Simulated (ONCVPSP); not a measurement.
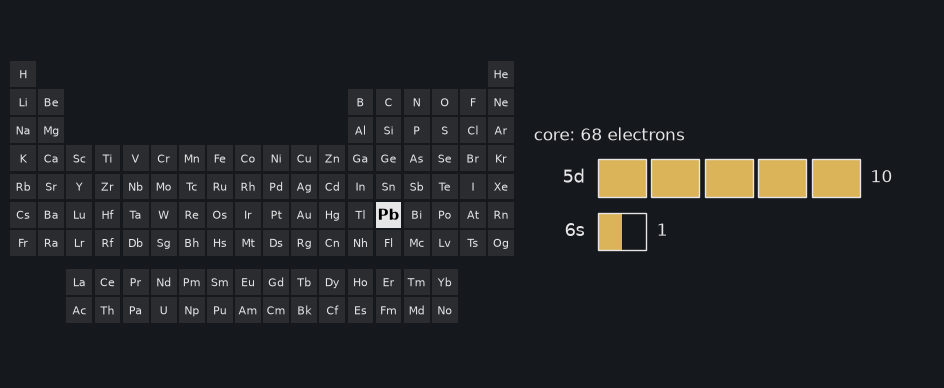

Left, the place of lead in the periodic table; right, the valence shells of the reference configuration: a box for each of the 2l + 1 orbitals, shaded by the share of the shell that is filled, with the electron count at the right.

**Pseudopotential generation for Pb**

System: lead (Pb, Z = 82), core [Xe] 4f14, reference valence 5d10 6s1 (an ion of charge +3), valence charge 14.
Method: ONCV potential, PBE, scalar-relativistic, made with ONCVPSP 4.0.1.

## Input
```
# ATOM AND REFERENCE CONFIGURATION
# atsym  z   nc   nv     iexc    psfile
  Pb 82.00   12    2        4      upf
#
#   n    l    f
    1    0    2.00
    2    0    2.00
    2    1    6.00
    3    0    2.00
    3    1    6.00
    3    2   10.00
    4    0    2.00
    4    1    6.00
    4    2   10.00
    4    3   14.00
    5    0    2.00
    5    1    6.00
    5    2   10.00
    6    0    1.00
#
# PSEUDOPOTENTIAL AND OPTIMIZATION
# lmax
    2
#
#   l,   rc,      ep,       ncon, nbas, qcut
    0    1.65    0.00    4    9    3.60
    1    1.60    0.02    4    7    5.00
    2    1.55    0.00    4    8   10.00
#
# LOCAL POTENTIAL
# lloc, lpopt,  rc(5),   dvloc0
    4    5    1.10    0.00
#
# VANDERBILT-KLEINMAN-BYLANDER PROJECTORs
# l, nproj, debl
    0    2    2.10
    1    2    0.90
    2    2    1.40
#
# MODEL CORE CHARGE
# icmod, fcfact, rcfact
    1    0.20    0.00
#
# LOG DERIVATIVE ANALYSIS
# epsh1, epsh2, depsh
   -3.00    5.00    0.02
#
# OUTPUT GRID
# rlmax, drl
    6.00    0.01
#
# TEST CONFIGURATIONS
# ncnf
    4
# nvcnf
#   n    l    f
    3
    5    2   10.00
    6    0    2.00
    6    1    2.00
#
    3
    5    2   10.00
    6    0    2.00
    6    1    1.00
#
    2
    5    2   10.00
    6    0    2.00
#
    3
    5    2   10.00
    6    0    1.00
    6    1    3.00
#
```

Hardware: 1 CPU thread, shared host.

Run as:
```bash
oncvpsp.x < Pb.dat > Pb.out
```

## Output (extracts)
```
ONCVPSP  (Optimized Norm-Conservinng Vanderbilt PSeudopotential)
scalar-relativistic version 4.0.1

#   n    l    f        energy (Ha)
    1    0    2.00    -3.2401000E+03
    2    0    2.00    -5.8038714E+02
    2    1    6.00    -4.9788124E+02
    3    0    2.00    -1.4012685E+02
    3    1    6.00    -1.1647550E+02
    3    2   10.00    -9.2381987E+01
    4    0    2.00    -3.2543570E+01
    4    1    6.00    -2.4794430E+01
    4    2   10.00    -1.5833133E+01
    4    3   14.00    -5.9398798E+00
    5    0    2.00    -6.3511380E+00
    5    1    6.00    -4.2069757E+00
    5    2   10.00    -1.8167202E+00
    6    0    1.00    -1.3776987E+00

Reference configufation results
  iterations    21
  all-electron total energy (Ha)   -2.08799807D+04

Begin loop to  construct optimized pseudo wave functions
and semi-local pseudopoentials for all angular momenta

   Wellstate for l =  0  n =  8
     eigenvalue =   0.7223
     asymptotic potential =   1.2223
     half-point radius =  3.5956

Calculating optimized projector #   1

 for l=   0

    Fraction of norm inside rc  0.242732
    Optimizing pswf for qcut=   3.60 a_B^-1,  ecut=   6.50 Ha
    Residual kinetic energy error=  3.30D-03 Ha

    Energy error per electron        Cutoff
         Ha          eV             Ha
         0.01000     0.27211        4.97
         0.00100     0.02721       50.65
         0.00010     0.00272       88.04
         0.00001     0.00027      119.31

Calculating optimized projector #   2

 for l=   0

    Fraction of norm inside rc  0.050749
    Optimizing pswf for qcut=   3.60 a_B^-1,  ecut=   6.50 Ha
    Residual kinetic energy error=  6.87D-03 Ha

    Energy error per electron        Cutoff
         Ha          eV             Ha
         0.01000     0.27211        6.20
         0.00100     0.02721        7.94
         0.00010     0.00272       12.81
         0.00001     0.00027       54.24

WARNING wellstate: moderately localized bound state found for n= 6 l=  1
WARNING scattering state with energy  0.05000000
WARNING will be used for the first projector

   Wellstate for l =  1  n =  8
     eigenvalue =   0.0500
     asymptotic potential =   0.5500
     half-point radius =  7.0874

   Wellstate for l =  1  n =  8
     eigenvalue =   0.9500
     asymptotic potential =   1.4500
     half-point radius =  3.9097

Calculating optimized projector #   1

 for l=   1

    Fraction of norm inside rc  0.028823
    Optimizing pswf for qcut=   5.00 a_B^-1,  ecut=  12.48 Ha
    Residual kinetic energy error=  2.74D-03 Ha
 ERROR pspot:  first pseudo wave function has node,          program will stop
 ERROR pspot: try changing psp parameters for this l
```

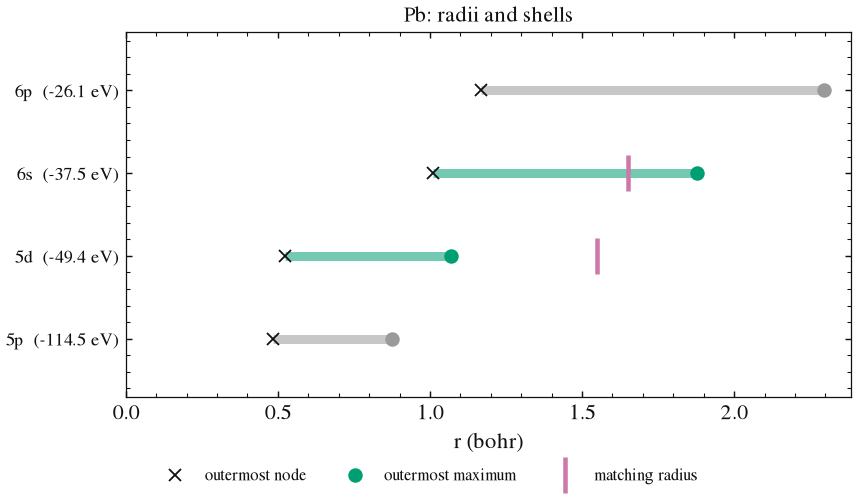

Outer shells of the all-electron reference atom: each bar runs from the outermost node (or the nucleus) to the outermost maximum of u(r); the tick is the radius chosen for the pseudo-wave. Shells without a tick have no pseudo-wave of their own. Levels, nodes and maxima are from ld1.x, scalar-relativistic.

- Radii against the shells: 5d: 1.55 bohr, outside the maximum; 6s: 1.65 bohr, between node and maximum.

## What the run reported

```
 quantity                value
  outcome  ended with an error
wall time               0.98 s
```

## Diagnosis

The generator stopped with the message “ERROR pspot: first pseudo wave function has node, program will stop”. In words: the optimised pseudo-wave of the first projector has a node, so the radial equation cannot be inverted for a potential. It was at work on the p channel when it stopped.
